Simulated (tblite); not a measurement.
## Geometry relaxation, with input and output: C17H36Si13 (part 2 of 5)

C17H36Si13; GFN2-xTB geometry optimisation, gas phase (tblite 0.8.0). 

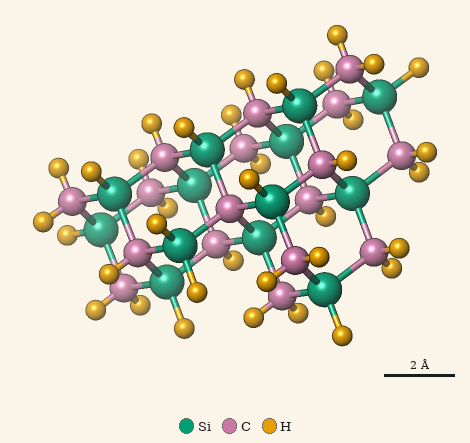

Figure 1. The geometry at step 4 of the log (ball-and-stick view, seen at a tilt).

## Trajectory as extended XYZ (Å, eV, eV/Å), 13 of the 24 frames kept, from step=0 to step=32
```
66
Properties=species:S:1:pos:R:3:forces:R:3 step=0 energy=-2099.85248
Si   -2.8583    1.2307   -0.3961   -0.4440   0.0140   0.1140
Si   -0.6864   -0.9449   -0.4014    0.0300  -0.3800   0.2420
Si   -2.8580   -0.9498   -2.5735   -0.0150   0.1780   0.1490
Si   -0.6839    1.2369   -2.5807   -0.2230  -0.3930   0.3500
C    -1.7742    0.1413   -3.6611   -0.0320   0.0820  -0.1750
C    -1.7765   -2.0380   -1.4871   -0.0110  -0.0290  -0.1020
C    -3.9531    0.1442   -1.4878   -0.0040  -0.1840  -0.0800
Si   -0.6798    1.2352    1.7870    0.0020  -0.2010   0.2760
C    -1.7705    0.1404    0.6951   -0.1050   0.0630   0.1400
Si   -0.6860    3.4117   -0.3929   -0.1620  -0.1370   0.2410
C    -1.7753    2.3213   -1.4866    0.2550   0.0070   0.0970
Si   -2.8657    3.4105    1.7855    0.2350  -0.1950  -0.1260
C    -1.7766    4.5032    0.7005    0.0340  -0.0360  -0.1100
C    -1.7710    2.3219    2.8728   -0.3140   0.0620   0.1340
C    -3.9554    2.3276    0.6957    0.0930  -0.0960   0.0760
Si    1.4949    1.2331   -0.3882   -0.1100  -0.1580   0.2530
Si    3.6772   -0.9456   -0.3936   -0.1380  -0.2180   0.1610
Si    1.4957   -0.9509   -2.5755    0.1140   0.1160   0.8060
C     2.5862   -2.0357   -1.4820   -0.0540   0.0380  -0.0770
C     0.4096    0.1434   -1.4818    0.0290   0.1090  -0.1740
Si    1.4945   -3.1237   -0.3930    0.1130   0.0170   0.2390
C     4.7659   -2.0360    0.6953    0.0590  -0.0410   0.0800
Si    1.5002   -0.9429    1.7921   -0.3190  -0.1150   0.1200
C     2.5826    0.1382    0.6940    0.2120   0.1460   0.0360
C     2.5873   -2.0349    2.8764    0.1580  -0.1800   0.1910
C     0.4007   -2.0384    0.6980    0.2800   0.1490  -0.0510
C     0.4075    0.1448    2.8748   -0.0930  -0.0790   0.2280
Si    3.6762   -3.1269    1.7867   -0.1520   0.1520  -0.1230
C     2.5874   -4.2171    0.6935    0.0040   0.1340   0.1090
C     0.4079    2.3229    0.6989   -0.1290   0.0780  -0.1990
H    -3.6910   -1.7783   -3.4070   -0.5170  -0.5020  -0.5140
H     0.1462    2.0652   -3.4057    0.5860   0.6060  -0.6130
H    -2.4036    0.7719   -4.2957    0.2090  -0.2560  -0.0130
H    -1.1418   -0.4881   -4.2901   -0.2290   0.2410  -0.0320
H    -2.4014   -2.6650   -0.8585    0.0760  -0.1720  -0.1300
H    -1.1434   -2.6646   -2.1167   -0.2620  -0.0340   0.2240
H    -4.5834   -0.4867   -0.8593   -0.0820   0.1920  -0.2140
H    -4.5817    0.7743   -2.1164   -0.0890  -0.1950   0.1560
H    -2.4015   -0.4907    1.3247    0.0710   0.0750  -0.0590
H     0.1433    4.2473   -1.2247    0.4890   0.5110  -0.4920
H    -2.4027    2.9495   -2.1100   -0.0330   0.0610  -0.0650
H    -3.6887    4.2383    2.6206   -0.5720   0.5690   0.5690
H    -2.3977    5.1328    0.0626    0.1560   0.0730   0.2260
H    -1.1413    5.1313    1.3230   -0.1910   0.0930  -0.1380
H    -2.4063    1.6949    3.5072    0.2670   0.2660   0.0030
H    -1.1458    2.9534    3.5014   -0.1660  -0.1390   0.1160
H    -4.5802    1.6933    1.3242   -0.1150   0.2070  -0.1650
H    -4.5829    2.9544    0.0685   -0.1550  -0.1100   0.1340
H     2.3297    2.0643   -1.2257    0.4830   0.4960  -0.4630
H     4.5100   -0.1154   -1.2239    0.5460   0.5200  -0.5110
H     2.3272   -0.1234   -3.4028    0.4640   0.4450  -0.5480
H     0.6720   -1.7776   -3.4062   -0.4040  -0.5450  -0.6020
H     3.2157   -2.6672   -2.1137   -0.0870   0.0900   0.0780
H     0.6620   -3.9605   -1.2289   -0.3810  -0.5230  -0.4290
H     5.3968   -2.6677    0.0677    0.0620   0.2020   0.1980
H     5.3956   -1.4052    1.3254    0.0650  -0.2140  -0.2000
H     3.2227    0.7661    1.3229   -0.1230  -0.0830  -0.1220
H     3.2188   -1.4006    3.5041   -0.2080  -0.2730   0.0660
H     1.9575   -2.6675    3.5088    0.2680   0.2450   0.0400
H    -0.2235   -2.6648    1.3238   -0.0770  -0.0950   0.0730
H    -0.2264   -0.4859    3.5063    0.2800   0.2660   0.0340
H     1.0400    0.7715    3.5029   -0.2000  -0.1700   0.1270
H     4.5098   -3.9582    2.6177    0.4950  -0.4940   0.4930
H     3.2159   -4.8433    0.0673   -0.1100  -0.1530   0.1050
H     1.9631   -4.8435    1.3268    0.1280  -0.1330  -0.1600
H     1.0312    2.9536    1.3261    0.0420   0.0330   0.0010
66
Properties=species:S:1:pos:R:3:forces:R:3 step=2 energy=-2100.09776
Si   -2.8740    1.2309   -0.3932    0.0090  -0.0160  -0.0380
Si   -0.6861   -0.9576   -0.3935   -0.0380   0.0180   0.0320
Si   -2.8616   -0.9475   -2.5741   -0.1980  -0.2470  -0.2870
Si   -0.6866    1.2280   -2.5745    0.2220   0.2450  -0.2350
C    -1.7760    0.1431   -3.6643   -0.0390  -0.0270   0.1160
C    -1.7789   -2.0381   -1.4885   -0.1160   0.0360   0.0320
C    -3.9534    0.1384   -1.4908   -0.0140  -0.0280  -0.0360
Si   -0.6804    1.2296    1.7980   -0.0490   0.0660   0.0440
C    -1.7735    0.1435    0.6990    0.0110   0.0390  -0.0290
Si   -0.6871    3.4119   -0.3895    0.2300   0.2340  -0.2500
C    -1.7695    2.3214   -1.4822   -0.0640  -0.0330   0.0440
Si   -2.8621    3.4094    1.7855   -0.2570   0.2930   0.2230
C    -1.7753    4.5014    0.6977   -0.0160  -0.0330   0.0390
C    -1.7795    2.3252    2.8761    0.0300   0.0540  -0.0320
C    -3.9536    2.3259    0.6980   -0.0510   0.0960   0.0670
Si    1.4948    1.2318   -0.3834    0.1870   0.2190  -0.1720
Si    3.6772   -0.9492   -0.3920    0.2430   0.2100  -0.1930
Si    1.4993   -0.9461   -2.5562   -0.0050   0.0450  -0.4030
C     2.5844   -2.0360   -1.4814   -0.0260  -0.0150   0.1370
C     0.4089    0.1460   -1.4836   -0.0440  -0.0410   0.1700
Si    1.4961   -3.1272   -0.3888   -0.1530  -0.2340  -0.1880
C     4.7665   -2.0380    0.6983   -0.0620  -0.0170   0.0160
Si    1.4916   -0.9461    1.7985    0.1120   0.0150   0.0960
C     2.5873    0.1399    0.6959   -0.0820  -0.1250   0.0090
C     2.5922   -2.0404    2.8803    0.0100  -0.0050  -0.0800
C     0.4092   -2.0365    0.6995    0.0210  -0.1340   0.0880
C     0.4057    0.1429    2.8821    0.0370   0.0160   0.0230
Si    3.6760   -3.1256    1.7873    0.2650  -0.2420   0.2500
C     2.5883   -4.2137    0.6971    0.0430  -0.0320   0.0310
C     0.4029    2.3249    0.6951   -0.0370  -0.0490   0.0880
H    -3.7107   -1.7973   -3.4263   -0.1610  -0.1440  -0.1480
H     0.1663    2.0862   -3.4271    0.0710   0.0850  -0.1000
H    -2.3967    0.7631   -4.2987   -0.0060  -0.0120  -0.1550
H    -1.1504   -0.4789   -4.2931   -0.0460   0.0540  -0.1240
H    -2.3983   -2.6729   -0.8645   -0.0100  -0.1560  -0.0730
H    -1.1534   -2.6679   -2.1089   -0.0910  -0.1150   0.0330
H    -4.5887   -0.4800   -0.8676   -0.1700  -0.0030  -0.0610
H    -4.5862    0.7659   -2.1102   -0.1270  -0.0880   0.0210
H    -2.4000   -0.4888    1.3237   -0.0330  -0.0100   0.0420
H     0.1610    4.2661   -1.2425    0.1130   0.1390  -0.1080
H    -2.4018    2.9504   -2.1112    0.0940  -0.0430   0.0400
H    -3.7097    4.2591    2.6412   -0.1410   0.1350   0.1240
H    -2.3919    5.1370    0.0714    0.0200   0.1130   0.0700
H    -1.1494    5.1356    1.3173   -0.0750   0.1040  -0.0380
H    -2.3979    1.7040    3.5106   -0.0240   0.0340   0.1910
H    -1.1533    2.9476    3.5069   -0.0840  -0.0210   0.1400
H    -4.5865    1.7015    1.3184   -0.1640   0.0730  -0.0030
H    -4.5891    2.9491    0.0753   -0.1070  -0.0460   0.0990
H     2.3475    2.0827   -1.2423    0.1160   0.1260  -0.0840
H     4.5302   -0.0966   -1.2424    0.1450   0.1040  -0.1060
H     2.3435   -0.1081   -3.4228    0.0520   0.0270  -0.1090
H     0.6598   -1.7964   -3.4274    0.0890  -0.0440  -0.0790
H     3.2122   -2.6636   -2.1111   -0.0300   0.0230  -0.0030
H     0.6483   -3.9809   -1.2446   -0.0640  -0.1960  -0.0890
H     5.4007   -2.6600    0.0754    0.1240   0.0360   0.0550
H     5.3999   -1.4133    1.3181    0.1380  -0.0480  -0.0270
H     3.2197    0.7647    1.3197    0.0360   0.0520   0.0340
H     3.2117   -1.4111    3.5090   -0.0010  -0.0780   0.1710
H     1.9676   -2.6593    3.5132    0.0660  -0.0070   0.1860
H    -0.2242   -2.6667    1.3247    0.0530   0.0010  -0.0260
H    -0.2171   -0.4771    3.5115    0.0010  -0.0090   0.2550
H     1.0321    0.7648    3.5099   -0.0390  -0.0300   0.2040
H     4.5282   -3.9766    2.6360    0.1360  -0.1410   0.1330
H     3.2105   -4.8492    0.0727   -0.0660  -0.0820   0.0820
H     1.9684   -4.8497    1.3203    0.0500  -0.1240  -0.0500
H     1.0319    2.9541    1.3247   -0.0290  -0.0180  -0.0590
66
Properties=species:S:1:pos:R:3:forces:R:3 step=4 energy=-2100.23009
Si   -2.8848    1.2302   -0.3929    0.1950   0.0050  -0.0300
Si   -0.6882   -0.9660   -0.3849   -0.0210   0.1640  -0.0710
Si   -2.8782   -0.9626   -2.5931   -0.1630  -0.2450  -0.2020
Si   -0.6745    1.2370   -2.5837    0.1730   0.2400  -0.1840
C    -1.7799    0.1434   -3.6607   -0.0120   0.0000   0.0120
C    -1.7890   -2.0368   -1.4886   -0.1120  -0.0490  -0.0170
C    -3.9553    0.1309   -1.4962   -0.0780  -0.0310  -0.0410
Si   -0.6844    1.2296    1.8085   -0.0370   0.1210  -0.1230
C    -1.7756    0.1479    0.7008    0.0080  -0.0370  -0.0120
Si   -0.6732    3.4269   -0.4027    0.1510   0.1510  -0.1740
C    -1.7668    2.3196   -1.4767    0.0630   0.0070  -0.0600
Si   -2.8767    3.4279    1.8005   -0.2580   0.2440   0.2060
C    -1.7756    4.4984    0.6979   -0.0350   0.0470   0.0480
C    -1.7861    2.3318    2.8782   -0.0200   0.0630   0.0630
C    -3.9557    2.3312    0.7053   -0.0960   0.1040   0.0830
Si    1.5069    1.2446   -0.3905    0.1370   0.1350  -0.1640
Si    3.6927   -0.9383   -0.4031    0.1460   0.1740  -0.1380
Si    1.5018   -0.9398   -2.5666   -0.0460  -0.0410  -0.4450
C     2.5805   -2.0354   -1.4737   -0.0530   0.1050  -0.0240
C     0.4071    0.1460   -1.4763    0.0900  -0.0010  -0.0530
Si    1.4872   -3.1454   -0.3974   -0.1110  -0.1400  -0.1570
C     4.7641   -2.0405    0.7017    0.0370   0.0120  -0.0140
Si    1.4923   -0.9483    1.8087    0.1850  -0.0020  -0.0710
C     2.5872    0.1350    0.6969   -0.0050   0.0220  -0.1100
C     2.5978   -2.0464    2.8804    0.0530  -0.0470   0.0730
C     0.4178   -2.0436    0.7048   -0.0640  -0.1170  -0.0500
C     0.4058    0.1421    2.8912   -0.0010   0.0160   0.0740
Si    3.6931   -3.1411    1.8039    0.1970  -0.2270   0.1650
C     2.5919   -4.2132    0.7024    0.0230  -0.0950   0.0120
C     0.3970    2.3237    0.6958    0.0670  -0.0030  -0.0550
H    -3.7375   -1.8223   -3.4521    0.0070   0.0220   0.0050
H     0.1872    2.1089   -3.4513   -0.1320  -0.1230   0.0960
H    -2.3916    0.7554   -4.3113   -0.0800   0.0780  -0.0790
H    -1.1601   -0.4682   -4.3037    0.0490  -0.0460  -0.0720
H    -2.3974   -2.6899   -0.8739   -0.1030  -0.0790   0.0120
H    -1.1676   -2.6780   -2.1004    0.0040  -0.0530  -0.0490
H    -4.6047   -0.4755   -0.8781   -0.1210  -0.1100   0.0270
H    -4.5990    0.7538   -2.1048   -0.1080   0.0250  -0.0960
H    -2.4007   -0.4873    1.3254   -0.0390   0.0090   0.0370
H     0.1831    4.2910   -1.2642   -0.0500  -0.0170   0.0590
H    -2.3951    2.9485   -2.1096    0.0620  -0.0350   0.0370
H    -3.7363    4.2853    2.6663    0.0400  -0.0280  -0.0560
H    -2.3865    5.1481    0.0828   -0.0700   0.0700  -0.0440
H    -1.1604    5.1465    1.3108    0.0420   0.0690   0.0620
H    -2.3930    1.7138    3.5261   -0.1210  -0.0300   0.1300
H    -1.1645    2.9425    3.5214    0.0160   0.0910   0.1080
H    -4.6030    1.7128    1.3143   -0.1120  -0.0170   0.1050
H    -4.6020    2.9429    0.0867   -0.0860   0.0790  -0.0110
H     2.3695    2.1059   -1.2611   -0.0580  -0.0490   0.1000
H     4.5564   -0.0746   -1.2644   -0.0400  -0.0940   0.0860
H     2.3596   -0.0946   -3.4460   -0.1430  -0.1620   0.0840
H     0.6571   -1.8139   -3.4496    0.2850   0.1850   0.1190
H     3.2071   -2.6591   -2.1090   -0.0190   0.0040  -0.0020
H     0.6332   -4.0108   -1.2630    0.1000  -0.0320   0.0790
H     5.4122   -2.6519    0.0850    0.0770  -0.0740  -0.0400
H     5.4127   -1.4229    1.3109    0.0850   0.0450   0.0760
H     3.2189    0.7663    1.3189    0.0110   0.0000   0.0240
H     3.2064   -1.4245    3.5246    0.1090   0.0330   0.1160
H     1.9800   -2.6536    3.5292   -0.0320  -0.1180   0.1230
H    -0.2217   -2.6693    1.3247    0.0360  -0.0500   0.0380
H    -0.2095   -0.4707    3.5331   -0.0820  -0.0910   0.1980
H     1.0238    0.7579    3.5300    0.0640   0.0660   0.1610
H     4.5525   -4.0013    2.6600   -0.0060   0.0070  -0.0150
H     3.2026   -4.8601    0.0819    0.0580  -0.0590  -0.0100
H     1.9757   -4.8635    1.3125   -0.0240  -0.0800   0.0650
H     1.0305    2.9534    1.3200   -0.0340  -0.0070  -0.0140
66
Properties=species:S:1:pos:R:3:forces:R:3 step=6 energy=-2100.28720
Si   -2.8822    1.2307   -0.3938   -0.0050   0.0400  -0.0150
Si   -0.6896   -0.9630   -0.3849    0.0190   0.0400  -0.1320
Si   -2.8933   -0.9797   -2.6101   -0.0060   0.0320   0.0130
Si   -0.6626    1.2496   -2.5949   -0.0480  -0.0770  -0.0120
C    -1.7824    0.1440   -3.6604   -0.0130   0.0030  -0.0790
C    -1.7993   -2.0397   -1.4904   -0.0410  -0.0670  -0.0310
C    -3.9609    0.1250   -1.5011   -0.0770  -0.0140  -0.0230
Si   -0.6876    1.2351    1.8083    0.0180   0.0600   0.0030
C    -1.7767    0.1481    0.7020    0.0020  -0.0140   0.0150
Si   -0.6616    3.4400   -0.4146   -0.0680   0.0230   0.0800
C    -1.7596    2.3196   -1.4773    0.1260   0.0380  -0.0420
Si   -2.8941    3.4466    1.8163    0.0060  -0.0030  -0.0020
C    -1.7775    4.5002    0.6999   -0.0260   0.0810   0.0210
C    -1.7924    2.3388    2.8841   -0.0670   0.0630   0.1010
C    -3.9615    2.3380    0.7130   -0.0650   0.0140   0.0120
Si    1.5179    1.2551   -0.4005   -0.0220  -0.0570  -0.0380
Si    3.7052   -0.9272   -0.4133   -0.0390  -0.0810   0.0330
Si    1.5011   -0.9388   -2.5883    0.0060  -0.0150   0.0310
C     2.5756   -2.0289   -1.4732   -0.0360   0.0760  -0.0870
C     0.4121    0.1472   -1.4791    0.0950   0.0490  -0.2030
Si    1.4797   -3.1593   -0.4072    0.0930   0.0480   0.0230
C     4.7662   -2.0413    0.7029    0.0860  -0.0090   0.0040
Si    1.5003   -0.9503    1.8095    0.0340  -0.0350  -0.0460
C     2.5888    0.1358    0.6909    0.0610   0.0750  -0.0950
C     2.6046   -2.0530    2.8866    0.0770  -0.0680   0.1240
C     0.4192   -2.0515    0.7033   -0.0430   0.0050  -0.0820
C     0.4054    0.1421    2.9007   -0.0010  -0.0060   0.0660
Si    3.7090   -3.1577    1.8177   -0.0140   0.0090  -0.0550
C     2.5946   -4.2179    0.7058    0.0090  -0.0770  -0.0010
C     0.3979    2.3242    0.6907    0.0530   0.0500  -0.1270
H    -3.7514   -1.8345   -3.4659   -0.0180  -0.0090  -0.0390
H     0.1919    2.1149   -3.4598   -0.0660  -0.0550   0.0210
H    -2.3927    0.7550   -4.3202   -0.0380   0.0370   0.0230
H    -1.1628   -0.4648   -4.3118    0.0220  -0.0200   0.0030
H    -2.4027   -2.7020   -0.8777   -0.0910  -0.0040   0.0190
H    -1.1747   -2.6850   -2.0984    0.0030   0.0010  -0.0340
H    -4.6180   -0.4787   -0.8824   -0.0190  -0.0620  -0.0030
H    -4.6104    0.7491   -2.1071   -0.0330   0.0080  -0.0660
H    -2.4028   -0.4857    1.3278   -0.0210   0.0200   0.0180
H     0.1922    4.3035   -1.2726   -0.0310   0.0110   0.0380
H    -2.3894    2.9463   -2.1075    0.0120   0.0050  -0.0050
H    -3.7487    4.2984    2.6772   -0.0190   0.0460   0.0060
H    -2.3873    5.1567    0.0863   -0.0470   0.0080  -0.0310
H    -1.1636    5.1550    1.3109    0.0330   0.0120   0.0470
H    -2.3962    1.7181    3.5391   -0.0690   0.0180   0.0210
H    -1.1693    2.9449    3.5338    0.0010   0.0750   0.0420
H    -4.6163    1.7178    1.3176   -0.0200   0.0070   0.0690
H    -4.6128    2.9444    0.0915   -0.0340   0.0720  -0.0100
H     2.3782    2.1158   -1.2659   -0.0220  -0.0130   0.0610
H     4.5683   -0.0679   -1.2715   -0.0090  -0.0690   0.0560
H     2.3609   -0.0956   -3.4545   -0.0810  -0.0960   0.0000
H     0.6698   -1.8140   -3.4563    0.1590   0.0830  -0.0150
H     3.2032   -2.6562   -2.1075   -0.0300   0.0280   0.0160
H     0.6307   -4.0283   -1.2685    0.0910  -0.0430   0.0560
H     5.4213   -2.6516    0.0878    0.0110  -0.0500  -0.0270
H     5.4226   -1.4255    1.3111    0.0060   0.0220   0.0500
H     3.2184    0.7662    1.3190   -0.0060  -0.0190  -0.0070
H     3.2094   -1.4299    3.5376    0.0900   0.0060   0.0390
H     1.9850   -2.6566    3.5425   -0.0030  -0.0800   0.0270
H    -0.2191   -2.6738    1.3274    0.0280  -0.0440   0.0340
H    -0.2090   -0.4713    3.5525   -0.0070  -0.0140   0.0350
H     1.0225    0.7576    3.5474    0.0140   0.0200   0.0430
H     4.5654   -4.0142    2.6720    0.0300  -0.0240   0.0060
H     3.2024   -4.8688    0.0855    0.0750  -0.0400  -0.0200
H     1.9780   -4.8741    1.3122   -0.0130  -0.0260   0.0620
H     1.0284    2.9530    1.3175   -0.0100   0.0080   0.0070
```

Cost: the GFN2-xTB geometry optimisation behind this (66 atoms in its input) took 8.1 s on 4 threads of Intel Xeon 6975P-C, with a peak memory of 0.14 GiB. The host was shared, so the time is rough.
